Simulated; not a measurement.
# How bonds meet in amorphous 62TiO₂–38BaO (mol %)

Amorphous 62TiO₂–38BaO (mol %) at 4.39 g/cm³. The cell comes from a melt at 4000 K, run with the pair potential of Pedone and co-workers (2006) and cooled to 300 K at 20 K/ps, and the energy was minimised.

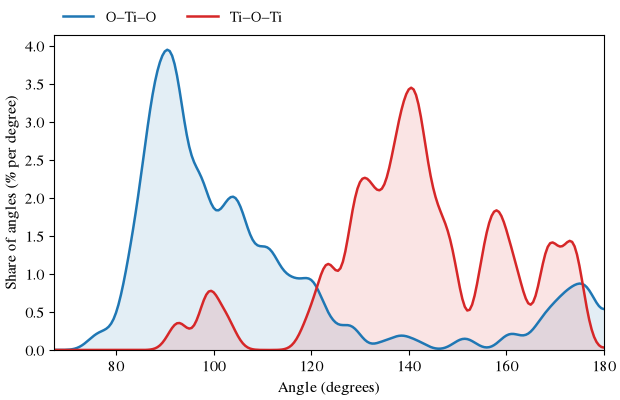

The O–Ti–O angles average 107.6° with a standard deviation of 26.2°; 13 of the 26 Ti atoms have four neighbours, 7 six and 6 five, counted to 2.5 Å. The Ti–O–Ti angles average 142.3° with a standard deviation of 18.8°. The curves are smoothed by 2°.

Values given without a source come from calculations.

Measured cost: 43 s on 4 threads of Arm Neoverse V2, shared host (SCF, PBE, Ba8Ti13O34, 110 atoms, k-mesh 1×1×1, cutoff 420 eV).
